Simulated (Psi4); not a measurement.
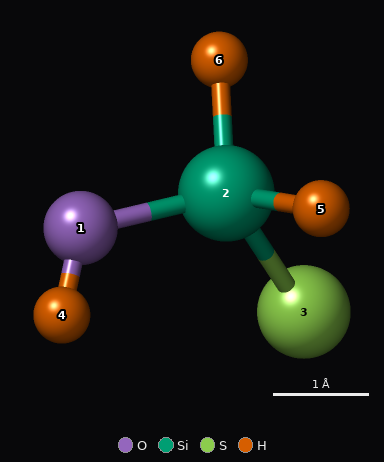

*The structure (ball-and-stick view, seen at a tilt; atoms are numbered from 1 in the order of the input).*

Bond lengths as drawn: H–O 0.96 Å, H–Si 1.48 to 1.49 Å, O–Si 1.65 Å and S–Si 2.12 Å.

SiH3SO (charge +1): single-point calculation

SiH3SO, charge +1, computed with r2SCAN-3c/def2-mTZVPP, RKS (Psi4 1.11).

The run did not end well. The geometry was optimised with r2SCAN-3c/def2-mTZVPP.

The input (calc.py)
```python
import psi4

psi4.set_memory(1600000000)
psi4.set_num_threads(1)
psi4.set_output_file('h3ossi.out', False)

with open('h3ossi.xyz') as f:
    atoms = ''.join(f.readlines()[2:])
geom = psi4.geometry('1 1\n' + atoms + '')

psi4.set_options({
    'level_shift': 0.3,
    'level_shift_cutoff': 1e-09,
    'd_convergence': 1e-06,
    'maxiter': 150,
})

e, wfn = psi4.energy('r2scan-3c', return_wfn=True)
print(f'total energy {e:.8f} hartree = {e * 27.211386:.5f} eV')
```

File h3ossi.xyz
```
6
H3OSSi
O     -0.506568    -1.265455     0.071991
Si     0.268996     0.186522     0.177564
S     -0.864732     1.887811    -0.400349
H     -0.974842    -1.465693    -0.743573
H      1.439408     0.277145    -0.741979
H      0.683938     0.291837     1.592851
```

Run on 1 thread of AMD EPYC (Zen 3), 64 GiB of memory available, shared host.

Command:
```bash
python calc.py
```

Output
```
Psi4 1.11 release

   => Loading Basis Set <=

    Name: DEF2-MTZVPP
    Role: ORBITAL
    Keyword: BASIS

   => R2SCAN3C: Empirical Dispersion <=

        a1 =       0.420000
        a2 =       5.650000
       alp =      16.000000
        s6 =       1.000000
        s8 =       0.000000
        s9 =       2.000000
        ga =       2.000000
        gc =       1.000000
        wf =       6.000000

         ---------------------------------------------------------
                                   SCF
                              RKS Reference
                        1 Threads,   1525 MiB Core
         ---------------------------------------------------------

  ==> Geometry <==

    Molecular point group: c1
    Full point group: C1

    Geometry (in Angstrom), charge = 1, multiplicity = 1:

       Center              X                  Y                   Z               Mass
    ------------   -----------------  -----------------  -----------------  -----------------
         O           -0.163811155290    -1.828104581342     0.155223628522    15.994914619570
         SI           0.611752844710    -0.376127581342     0.260796628522    27.976926534650
         S           -0.521975155290     1.325161418658    -0.317116371478    31.972071174400
         H           -0.632085155290    -2.028342581342    -0.660340371478     1.007825032230
         H            1.782164844710    -0.285504581342    -0.658746371478     1.007825032230
         H            1.026694844710    -0.270812581342     1.676083628522     1.007825032230

  Running in c1 symmetry.

  Rotational constants: A =      0.69930  B =      0.12907  C =      0.11392 [cm^-1]
  Rotational constants: A =  20964.36821  B =   3869.44591  C =   3415.17300 [MHz]
  Nuclear repulsion =  142.701074718959006

  Charge       = 1
  Multiplicity = 1
  Electrons    = 40
  Nalpha       = 20
  Nbeta        = 20

  ==> Algorithm <==

  SCF Algorithm Type is DF.
  DIIS enabled.
  MOM disabled.
  Fractional occupation disabled.
  Guess Type is SAD.
  Energy threshold   = 1.00e-06
  Density threshold  = 1.00e-06
  Integral threshold = 1.00e-12

  ==> Primary Basis <==

  Basis Set: DEF2-MTZVPP
    Blend: DEF2-MTZVPP
    Number of shells: 41
    Number of basis functions: 93
    Number of Cartesian functions: 99
    Spherical Harmonics?: true
    Max angular momentum: 2

  ==> DFT Potential <==

   => LibXC <=

    Version 7.1.2

   => Composite Functional: R2SCAN3C <=

    Deriv               =              1
    GGA                 =           TRUE
    Meta                =           TRUE

    Exchange Hybrid     =          FALSE
    MP2 Hybrid          =          FALSE

   => Exchange Functionals <=

    1.0000   XC_MGGA_X_R2SCAN

   => Correlation Functionals <=

    1.0000   XC_MGGA_C_R2SCAN

   => LibXC Density Thresholds  <==

    XC_MGGA_C_R2SCAN:  1.00E-15
    XC_MGGA_X_R2SCAN:  1.00E-11

   => Molecular Quadrature <=

    Radial Scheme          =       TREUTLER
    Pruning Scheme         =           NONE
    Nuclear Scheme         =       TREUTLER

    Blocking Scheme        =         OCTREE
    BS radius alpha        =              1
    Pruning alpha          =              1
    Radial Points          =             75
    Spherical Points       =            302
    Total Points           =         130105
    Total Blocks           =           1043
    Max Points             =            256
    Max Functions          =             91
    Weights Tolerance      =       1.00E-15

   => Loading Basis Set <=

    Name: (DEF2-MTZVPP AUX)
    Role: JKFIT
    Keyword: DF_BASIS_SCF

  ==> Integral Setup <==

  DFHelper Memory: AOs need 0.027 GiB; user supplied 0.401 GiB.
  SCF_SUBTYPE=INCORE selected. In-core MEM_DF algorithm will be used.
  Using in-core AOs.

  ==> MemDFJK: Density-Fitted J/K Matrices <==

    J tasked:                   Yes
    K tasked:                    No
    wK tasked:                   No
    Memory [MiB]:               410
    Algorithm:                 Core
    Schwarz Cutoff:           1E-12
    Mask sparsity (%):       1.7112
    Fitting Condition:        1E-10

   => Auxiliary Basis Set <=

  Basis Set: (DEF2-MTZVPP AUX)
    Blend: DEF2-UNIVERSAL-JKFIT
    Number of shells: 119
    Number of basis functions: 387
    Number of Cartesian functions: 463
    Spherical Harmonics?: true
    Max angular momentum: 4

  Cached 100.0% of DFT collocation blocks in 0.717 [GiB].

  Minimum eigenvalue in the overlap matrix is 2.7918259804E-03.
  Reciprocal condition number of the overlap matrix is 5.7091245039E-04.
    Using symmetric orthogonalization.

  ==> Pre-Iterations <==

  SCF Guess: Superposition of Atomic Densities via on-the-fly atomic UHF (no occupation information).

   -------------------------
    Irrep   Nso     Nmo
   -------------------------
     A         93      93
   -------------------------
    Total      93      93
   -------------------------

  ==> Iterations <==

                           Total Energy        Delta E     RMS |[F,P]|

   @DF-RKS iter SAD:  -764.23591655040786   -7.64236e+02   0.00000e+00
   @DF-RKS iter   1:  -764.05997018852656    1.75946e-01   8.14774e-03 ADIIS/DIIS/SHIFT
   @DF-RKS iter   2:  -762.45897914380726    1.60099e+00   1.76524e-02 ADIIS/DIIS/SHIFT
   @DF-RKS iter   3:  -763.46119244932993   -1.00221e+00   1.10887e-02 ADIIS/DIIS/SHIFT
   @DF-RKS iter   4:  -764.03950216803560   -5.78310e-01   6.02176e-03 ADIIS/DIIS/SHIFT
   @DF-RKS iter   5:  -764.14570329817468   -1.06201e-01   4.62732e-03 ADIIS/DIIS/SHIFT
   @DF-RKS iter   6:  -764.20497697830592   -5.92737e-02   3.52661e-03 ADIIS/DIIS/SHIFT
   @DF-RKS iter   7:  -764.23355483816056   -2.85779e-02   2.89964e-03 ADIIS/DIIS/SHIFT
   @DF-RKS iter   8:  -764.25291412239892   -1.93593e-02   2.29060e-03 ADIIS/DIIS/SHIFT
   @DF-RKS iter   9:  -764.26934443739492   -1.64303e-02   1.64108e-03 ADIIS/DIIS/SHIFT
[... 85 lines of further cycles ...]
   @DF-RKS iter  95:  -764.29154185117000   -4.87150e-07   5.65773e-06 DIIS/SHIFT
   @DF-RKS iter  96:  -764.29154218427698   -3.33107e-07   6.13979e-06 DIIS/SHIFT
   @DF-RKS iter  97:  -764.29154177921930    4.05058e-07   1.05165e-05 DIIS/SHIFT
   @DF-RKS iter  98:  -764.29154220008400   -4.20865e-07   8.64041e-06 DIIS/SHIFT
   @DF-RKS iter  99:  -764.29154224443914   -4.43551e-08   1.00969e-05 DIIS/SHIFT
   @DF-RKS iter 100:  -764.29154332115536   -1.07672e-06   5.68389e-06 DIIS/SHIFT
   @DF-RKS iter 101:  -764.29154341494200   -9.37866e-08   8.59356e-06 DIIS/SHIFT
   @DF-RKS iter 102:  -764.29154400217499   -5.87233e-07   7.08785e-06 DIIS/SHIFT
   @DF-RKS iter 103:  -764.29154390230394    9.98710e-08   9.91288e-06 DIIS/SHIFT
   @DF-RKS iter 104:  -764.29154403414452   -1.31841e-07   1.02058e-05 DIIS/SHIFT
```

Outcome

```json
{"quantity": "outcome", "value": "stopped at the time limit"}
{"quantity": "wall time", "value": "2.3 min"}
{"quantity": "peak memory", "value": "0.96 GiB"}
```

What went wrong

The run was cut off by its time limit, so the output is incomplete. The record of the run, not the program, notes: occupations held by overlap or a lasting level shift; may not be the lowest state.
